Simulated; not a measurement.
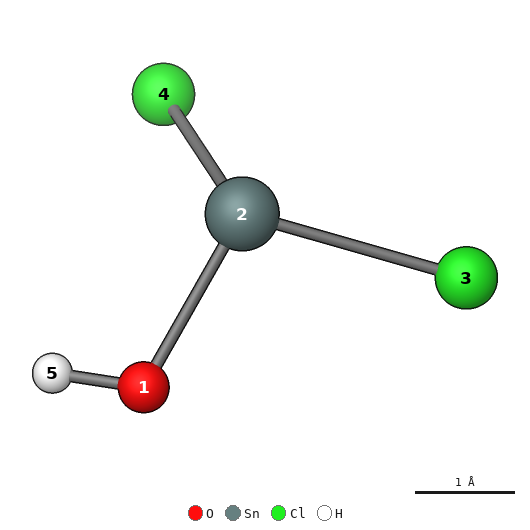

The species is neutral and a spin doublet. The geometry was computed by an optimisation with PBE-D4/def2-SVP. No frequency run is at hand to confirm it as a minimum.

Describe the coordination of atom 1.

O1 has 2 neighbours (Sn2 at 2.03, H5 at 0.98 Å); the arrangement is bent.

Describe the coordination of atom 2.

Sn2 has 3 neighbours (O1 at 2.03, Cl3 at 2.39, Cl4 at 2.41 Å); the arrangement is trigonal pyramidal.

The run behind this (5 atoms in its input) took 10 s of wall time on 2 threads of AMD EPYC 7R13. The host was shared, and the program was a development build.
